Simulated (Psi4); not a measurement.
## Run report: SnH$_{2}$OF, field calculation

SnH$_{2}$OF, multiplicity 2, computed with CC3/LANL2DZ, UHF, core potentials LANL2DZ, in an applied electric field (Psi4 1.11).

The geometry comes from this level: PBE0-D4/def2-TZVP.

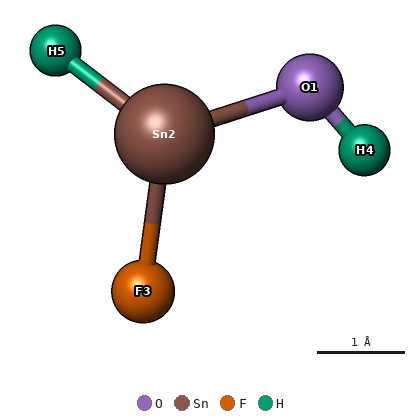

*The input geometry (ball-and-stick view, seen on its broad side; atoms are numbered from 1 in the order of the input). Sticks mark near contacts.*

Input file (job.inp)
```
memory 1.6 GB

molecule {
  0 2
  O     -1.29276164    -2.23101066     0.03930630
  Sn     0.55822510     0.76269346     1.20205479
  F     -0.09543117     3.17927523    -1.46094727
  H     -2.82551850    -1.83114461    -0.85207751
  H      3.74959458    -0.01908623     0.99305108
  units au
  symmetry c1
  no_reorient
  no_com
}

set reference uhf
set num_frozen_docc 0
set perturb_h true
set perturb_with dipole
set perturb_dipole [0.0, 0.02, 0.0]
set soscf true
set df_basis_scf cc-pvdz-jkfit
set df_scf_guess false

e = energy('cc3/LANL2DZ')
```

Command:
```bash
psi4 -n 1 job.inp job.out
```

What the program printed
```
Psi4 1.11 release

   => Loading Basis Set <=

    Name: LANL2DZ
    Role: ORBITAL
    Keyword: BASIS

    !!!  WARNING: ECP capability is in beta. Please check occupations closely.  !!!

         ---------------------------------------------------------
                                   SCF
                              UHF Reference
                        1 Threads,   1525 MiB Core
         ---------------------------------------------------------

  ==> Geometry <==

    Molecular point group: c1
    Full point group: C1

    Geometry (in Bohr), charge = 0, multiplicity = 2:

       Center              X                  Y                   Z               Mass
    ------------   -----------------  -----------------  -----------------  -----------------
         O           -1.292761640000    -2.231010660000     0.039306300000    15.994914619570
         SN           0.558225100000     0.762693460000     1.202054790000   119.902201630000
         F           -0.095431170000     3.179275230000    -1.460947270000    18.998403162730
         H           -2.825518500000    -1.831144610000    -0.852077510000     1.007825032230
         H            3.749594580000    -0.019086230000     0.993051080000     1.007825032230

  Running in c1 symmetry.

  Rotational constants: A =      0.23606  B =      0.14530  C =      0.09643 [cm^-1]
  Rotational constants: A =   7076.92944  B =   4356.13225  C =   2890.84457 [MHz]
  Nuclear repulsion =   42.482271665654871

  Charge       = 0
  Multiplicity = 2
  Electrons    = 23
  Nalpha       = 12
  Nbeta        = 11

  ==> Algorithm <==

  SCF Algorithm Type is PK.
  DIIS enabled.
  MOM disabled.
  Fractional occupation disabled.
  Guess Type is SAD.
  Energy threshold   = 1.00e-08
  Density threshold  = 1.00e-08
  Integral threshold = 1.00e-12

  ==> Primary Basis <==

  Basis Set: LANL2DZ
    Blend: LANL2DZ
    Number of shells: 18
    Number of basis functions: 30
    Number of Cartesian functions: 30
    Spherical Harmonics?: false
    Max angular momentum: 1

  Core potential: LANL2DZ
    Number of shells: 4
    Number of ECP primitives: 20
    Number of ECP core electrons: 46
    Max angular momentum: 3

  ==> Integral Setup <==

  Using in-core PK algorithm.
   Calculation information:
      Number of atoms:                   5
      Number of AO shells:              18
      Number of primitives:             44
      Number of atomic orbitals:        30
      Number of basis functions:        30

      Integral cutoff                 1.00e-12
      Number of threads:                 1

  Performing in-core PK
  Using 216690 doubles for integral storage.
  We computed 13969 shell quartets total.
  Whereas there are 14706 unique shell quartets.

  ==> DiskJK: Disk-Based J/K Matrices <==

    J tasked:                  Yes
    K tasked:                  Yes
    wK tasked:                  No
    Memory [MiB]:             1144
    Schwarz Cutoff:          1E-12

  Perturbing V by 0.020000 mu(y).
  Minimum eigenvalue in the overlap matrix is 6.0262255989E-02.
  Reciprocal condition number of the overlap matrix is 1.7363160738E-02.
    Using symmetric orthogonalization.

  ==> Pre-Iterations <==

  SCF Guess: Superposition of Atomic Densities via on-the-fly atomic UHF (no occupation information).

   -------------------------
    Irrep   Nso     Nmo
   -------------------------
     A         30      30
   -------------------------
    Total      30      30
   -------------------------

  ==> Iterations <==

                        Total Energy        Delta E     RMS |[F,P]|

   @UHF iter SAD:  -177.41972049422634   -1.77420e+02   0.00000e+00
   @UHF iter   1:  -178.57234958251297   -1.15263e+00   1.95402e-02 ADIIS/DIIS
   @UHF iter   2:  -178.65699909181203   -8.46495e-02   1.55637e-02 ADIIS/DIIS
   @UHF iter   3:  -178.74003046075831   -8.30314e-02   1.46764e-03 ADIIS/DIIS
   @UHF iter   4:  -178.74206082475848   -2.03036e-03   7.96656e-04 SOSCF, nmicro=5
   @UHF iter   5:  -178.74271315670680   -6.52332e-04   7.13458e-05 SOSCF, nmicro=5
   @UHF iter   6:  -178.74272576749689   -1.26108e-05   2.15670e-05 SOSCF, nmicro=5
   @UHF iter   7:  -178.74272616250232   -3.95005e-07   2.50611e-06 SOSCF, nmicro=5
   @UHF iter   8:  -178.74272617666819   -1.41659e-08   7.91572e-07 SOSCF, nmicro=5
   @UHF iter   9:  -178.74272617718918   -5.20998e-10   9.36278e-08 SOSCF, nmicro=5
   @UHF iter  10:  -178.74272617720857   -1.93836e-11   2.98881e-08 SOSCF, nmicro=5
   @UHF iter  11:  -178.74272617720925   -6.82121e-13   3.56680e-09 SOSCF, nmicro=conv
  Energy and wave function converged.

  ==> Post-Iterations <==

   @Spin Contamination Metric:   1.865128183E-02
   @S^2 Expected:                7.500000000E-01
   @S^2 Observed:                7.686512818E-01
   @S   Expected:                5.000000000E-01
   @S   Observed:                5.000000000E-01

    Orbital Energies [Eh]
    ---------------------

    Alpha Occupied:

       1A    -26.265830     2A    -20.546254     3A     -1.547806
       4A     -1.313288     5A     -0.731388     6A     -0.654187
       7A     -0.638242     8A     -0.636377     9A     -0.568393
      10A     -0.525550    11A     -0.490638    12A     -0.387015

    Alpha Virtual:

      13A      0.064496    14A      0.078629    15A      0.151128
      16A      0.271232    17A      0.310461    18A      0.358245
      19A      0.396012    20A      0.906796    21A      0.928443
      22A      1.033881    23A      1.111893    24A      1.132801
      25A      1.175424    26A      1.202917    27A      1.269423
      28A      1.687126    29A      1.944033    30A     11.992970

    Beta Occupied:

       1A    -26.262723     2A    -20.537679     3A     -1.538511
       4A     -1.287673     5A     -0.702896     6A     -0.639463
       7A     -0.634826     8A     -0.624987     9A     -0.519166
      10A     -0.476534    11A     -0.451513

    Beta Virtual:

      12A     -0.045453    13A      0.088267    14A      0.101100
      15A      0.184708    16A      0.295874    17A      0.321873
      18A      0.377051    19A      0.415268    20A      0.915304
      21A      0.951373    22A      1.046552    23A      1.117673
      24A      1.141868    25A      1.197280    26A      1.224469
      27A      1.276851    28A      1.695085    29A      1.951817
      30A     11.997478

    Final Occupation by Irrep:
              A
    DOCC [    11 ]
    SOCC [     1 ]
    NA   [    12 ]
    NB   [    11 ]

  @UHF Final Energy:  -178.74272617720925

   => Energetics <=

    Nuclear Repulsion Energy =             42.4822716656548707
    One-Electron Energy =                -334.4690571206660934
    Two-Electron Energy =                 113.2440592778019521
    Total Energy =                       -178.7427261772092493

  UHF NO Occupations:
  HONO-2 :   10  A 1.9962203
  HONO-1 :   11  A 1.9947727
  HONO-0 :   12  A 1.0000000
  LUNO+0 :   13  A 0.0052273
  LUNO+1 :   14  A 0.0037797
  LUNO+2 :   15  A 0.0002296
  LUNO+3 :   16  A 0.0000557

Computation Completed

Properties will be evaluated at   0.000000,   0.000000,   0.000000 [a0]

Properties computed using the SCF density matrix

 Multipole Moments:

 ------------------------------------------------------------------------------------
     Multipole            Electronic (a.u.)      Nuclear  (a.u.)        Total (a.u.)
 ------------------------------------------------------------------------------------

 L = 1.  Multiply by 2.5417464519 to convert [e a0] to [Debye]
 Dipole X            :          7.9952606           -8.0439972           -0.0487366
 Dipole Y            :        -12.3844987           11.9659348           -0.4185639
 Dipole Z            :          9.1566594           -7.8848823            1.2717771
 Magnitude           :                                                    1.3397716

 ------------------------------------------------------------------------------------

	total time  =          0 seconds =       0.00 minutes
 MINTS: Wrapper to libmints.

   Calculation information:
      Number of threads:                 1
      Number of atoms:                   5
      Number of AO shells:              18
      Number of SO shells:              18
      Number of primitives:             44
      Number of atomic orbitals:        30
      Number of basis functions:        30

      Number of irreps:                  1
      Integral cutoff                 1.00e-12
      Number of functions per irrep: [  30 ]

 OEINTS: Overlap, kinetic, potential, dipole, and quadrupole integrals
         stored in file 35.

      Computing two-electron integrals...done
      Computed 102749 non-zero two-electron integrals.
        Stored in file 33.

	Wfn Parameters:
	--------------------
	Wavefunction         = CC3
	Number of irreps     = 1
	Number of MOs        = 30
	Number of active MOs = 30
	AO-Basis             = NONE
	Semicanonical        = false
	Reference            = UHF
	Print Level          = 1

	IRREP	# MOs	# FZDC	# DOCC	# SOCC	# VIRT	# FZVR
	-----	-----	------	------	------	------	------
	 A	   30	    0	    11	    1	    18	    0
	Transforming integrals...
	IWL integrals will be deleted.
	(OO|OO)...
	Presorting SO-basis two-electron integrals.
	Sorting File: SO Ints (nn|nn) nbuckets = 1
	Constructing frozen core operators
	Starting AA/AB first half-transformation.
	Sorting AA/AB half-transformed integrals.
	Starting BB first half-transformation.
	Sorting BB half-transformed integrals.
	First half integral transformation complete.
	Starting AA second half-transformation.
	Starting AB second half-transformation.
	Starting BB second half-transformation.
	Two-electron integral transformation complete.
	(OO|OV)...
	Starting AA second half-transformation.
	Starting AB second half-transformation.
	Starting BB second half-transformation.
	Two-electron integral transformation complete.
	(OO|VV)...
	Starting AA second half-transformation.
	Starting AB second half-transformation.
	Starting BB second half-transformation.
	Two-electron integral transformation complete.
	(OV|OO)...
	Starting AA/AB first half-transformation.
	Sorting AA/AB half-transformed integrals.
	Starting BB first half-transformation.
	Sorting BB half-transformed integrals.
	First half integral transformation complete.
	Starting AA second half-transformation.
	Starting AB second half-transformation.
	Starting BB second half-transformation.
	Two-electron integral transformation complete.
	(OV|OV)...
	Starting AA second half-transformation.
	Starting AB second half-transformation.
	Starting BB second half-transformation.
	Two-electron integral transformation complete.
	(OV|VV)...
	Starting AA second half-transformation.
	Starting AB second half-transformation.
	Starting BB second half-transformation.
	Two-electron integral transformation complete.
	(VV|OO)...
	Starting AA/AB first half-transformation.
	Sorting AA/AB half-transformed integrals.
	Starting BB first half-transformation.
	Sorting BB half-transformed integrals.
	First half integral transformation complete.
	Starting AA second half-transformation.
	Starting AB second half-transformation.
	Starting BB second half-transformation.
	Two-electron integral transformation complete.
	(VV|OV)...
	Starting AA second half-transformation.
	Starting AB second half-transformation.
	Starting BB second half-transformation.
	Two-electron integral transformation complete.
	(VV|VV)...
	Starting AA second half-transformation.
	Starting AB second half-transformation.
	Starting BB second half-transformation.
	Two-electron integral transformation complete.
	Frozen core energy     =      0.00000000000000

	Size of irrep 0 of <AB|CD> integrals:      0.023 (MW) /      0.187 (MB)
	Total:                                     0.023 (MW) /      0.187 (MB)

	Size of irrep 0 of <ab|cd> integrals:      0.029 (MW) /      0.234 (MB)
	Total:                                     0.029 (MW) /      0.234 (MB)

	Size of irrep 0 of <Ab|Cd> integrals:      0.117 (MW) /      0.936 (MB)
	Total:                                     0.117 (MW) /      0.936 (MB)

	Size of irrep 0 of <IA|BC> integrals:      0.070 (MW) /      0.560 (MB)
	Total:                                     0.070 (MW) /      0.560 (MB)

	Size of irrep 0 of <ia|bc> integrals:      0.075 (MW) /      0.604 (MB)
	Total:                                     0.075 (MW) /      0.604 (MB)

	Size of irrep 0 of <Ia|Bc> integrals:      0.078 (MW) /      0.624 (MB)
	Total:                                     0.078 (MW) /      0.624 (MB)

	Size of irrep 0 of <iA|bC> integrals:      0.068 (MW) /      0.542 (MB)
	Total:                                     0.068 (MW) /      0.542 (MB)

	Size of irrep 0 of tIjAb amplitudes:       0.045 (MW) /      0.361 (MB)
	Total:                                     0.045 (MW) /      0.361 (MB)

	Nuclear Rep. energy          =     42.48227166565487
	SCF energy                   =   -178.74272617720925
	One-electron energy          =   -334.46905747430446
	Two-electron (AA) energy     =     24.74756842086376
	Two-electron (BB) energy     =     22.00212178790031
	Two-electron (AB) energy     =     66.49436942267634
	Two-electron energy          =    113.24405963144042
	Reference energy             =   -178.74272617720914

	total time  =          1 seconds =       0.02 minutes
            **************************
            *                        *
            *        CCENERGY        *
            *                        *
            **************************

    Nuclear Rep. energy (wfn)     =   42.482271665654871
    SCF energy          (wfn)     = -178.742726177209249
    Reference energy    (file100) = -178.742726177209136

    Input parameters:
    -----------------
    Wave function   =     CC3
    Reference wfn   =     UHF
    Brueckner       =     No
    Memory (Mbytes) =     1600.0
    Maxiter         =     50
    R_Convergence   =     1.0e-07
    E_Convergence   =     1.0e-06
    Restart         =     Yes
    DIIS            =     Yes
    AO Basis        =     NONE
    ABCD            =     NEW
    Cache Level     =     2
    Cache Type      =     LRU
    Print Level     =     1
    Num. of threads =     1
    # Amps to Print =     10
    Print MP2 Amps? =     No
    Analyze T2 Amps =     No
    Print Pair Ener =     No
    Local CC        =     No
    T3 Ws incore    =     No
    SCS-MP2         =     False
    SCSN-MP2        =     False
    SCS-CCSD        =     False

MP2 correlation energy -0.2874677563350733
                Solving CC Amplitude Equations
                ------------------------------
  Iter             Energy              RMS        T1Diag      D1Diag    New D1Diag    D2Diag
  ----     ---------------------    ---------   ----------  ----------  ----------   --------
     0        -0.287467756335073    0.000e+00    0.000000    0.000000    0.000000    0.000000
     1        -0.286131775110102    8.495e-02    0.013773    0.000000    0.000000    0.000000
     2        -0.297265673686134    3.228e-02    0.016686    0.000000    0.000000    0.000000
     3        -0.301140754889371    1.881e-02    0.021544    0.000000    0.000000    0.000000
     4        -0.300981543034946    6.675e-03    0.023142    0.000000    0.000000    0.000000
     5        -0.301005889796370    3.551e-03    0.024114    0.000000    0.000000    0.000000
     6        -0.301030854965328    1.766e-03    0.024527    0.000000    0.000000    0.000000
     7        -0.301033187197421    8.292e-04    0.024655    0.000000    0.000000    0.000000
     8        -0.301043185460317    3.755e-04    0.024700    0.000000    0.000000    0.000000
     9        -0.301041261036856    1.480e-04    0.024712    0.000000    0.000000    0.000000
    10        -0.301041693136997    7.085e-05    0.024713    0.000000    0.000000    0.000000
    11        -0.301041639353998    2.888e-05    0.024717    0.000000    0.000000    0.000000
    12        -0.301042241108889    1.346e-05    0.024716    0.000000    0.000000    0.000000
    13        -0.301042464787640    5.286e-06    0.024716    0.000000    0.000000    0.000000
    14        -0.301042527238284    2.579e-06    0.024716    0.000000    0.000000    0.000000
    15        -0.301042497686704    1.191e-06    0.024716    0.000000    0.000000    0.000000
    16        -0.301042480884538    5.487e-07    0.024716    0.000000    0.000000    0.000000
    17        -0.301042483437136    2.185e-07    0.024716    0.000000    0.000000    0.000000
    18        -0.301042487376877    1.098e-07    0.024716    0.000000    0.000000    0.000000
    19        -0.301042486946801    4.775e-08    0.024716    0.000000    0.000000    0.000000

    Iterations converged.

    Largest TIA Amplitudes:
             10   1         0.0275097698
              9   0         0.0248721365
              9   1         0.0158759775
              7   1         0.0148687677
             10   0        -0.0144917903
              9   2        -0.0140430406
              6   0        -0.0139606323
              4   2         0.0137897157
              5   0        -0.0136020297
              6   2         0.0133390863

    Largest Tia Amplitudes:
              9   0        -0.0515554347
             10   0         0.0493675513
              7   0        -0.0314773726
              9   1        -0.0206276360
              6   2         0.0144571034
              5   0         0.0135562773
              9   2         0.0115098214
              8   2         0.0114916648
              4   0         0.0108974292
              9   3         0.0103925994

    Largest TIJAB Amplitudes:
     10   9   8   7         0.0156887445
     11  10   1   0        -0.0126081684
      7   6  11  10        -0.0111536749
     11   8   2   1         0.0099190171
     10   9   7   1         0.0083005757
      7   6  13  10         0.0082912901
      7   6  10   9        -0.0080121736
     10   9   9   7        -0.0078445690
     11  10   2   0        -0.0077776619
      6   5  11  10        -0.0077664789

    Largest Tijab Amplitudes:
     10   9   2   0         0.0329271782
     10   9   6   0         0.0188818895
      7   6  12  11         0.0161331280
     10   8   1   0        -0.0139987483
     10   9   8   0        -0.0138835959
     10   9   9   8        -0.0138591185
     10   9   7   0         0.0134243429
     10   9   3   0         0.0130987927
     10   5   7   0        -0.0116285844
      6   4  13  11        -0.0114286420

    Largest TIjAb Amplitudes:
     10   9   7   8        -0.0347135040
      8   8   2   3        -0.0322618604
     11   8   2   0         0.0313090415
     10  10   1   0        -0.0300298425
      9  10   8   9        -0.0278086180
      8   8   2   0        -0.0276194893
      6   6  10  11         0.0267374035
     11   8   2   3         0.0265547417
     10  10   2   0        -0.0254359503
     11   8   3   0         0.0236431317

    SCF energy       (wfn)                    = -178.742726177209249
    Reference energy (file100)                = -178.742726177209136

    Opposite-spin MP2 correlation energy      =   -0.212973512282084
    Same-spin MP2 correlation energy          =   -0.074494244052989
    Singles MP2 correlation energy            =   -0.000000000000000
    MP2 correlation energy                    =   -0.287467756335073
      * MP2 total energy                      = -179.030193933544211
    CC3 correlation energy                    =   -0.301042486946801
      * CC3 total energy                      = -179.043768664155948

    Psi4 run time: 0:01:51.14
```

Results in brief

```tsv
quantity	value
outcome	converged
total energy	−179.043769 hartree
SCF energy	−178.742726 hartree
MP2 energy	−179.030194 hartree
correlation energy	−0.301042 hartree
basis functions	30
T1 diagnostic	0.025
⟨S²⟩	0.769
hardware	1 thread of Intel Xeon @ 2.90GHz (Ice Lake), 16 GiB of memory available, shared host
wall time	1.9 min
peak memory	0.2 GiB
```

Settings chosen away from the usual ones: soscf set to true; df_basis_scf set to cc-pvdz-jkfit; df_scf_guess set to false.
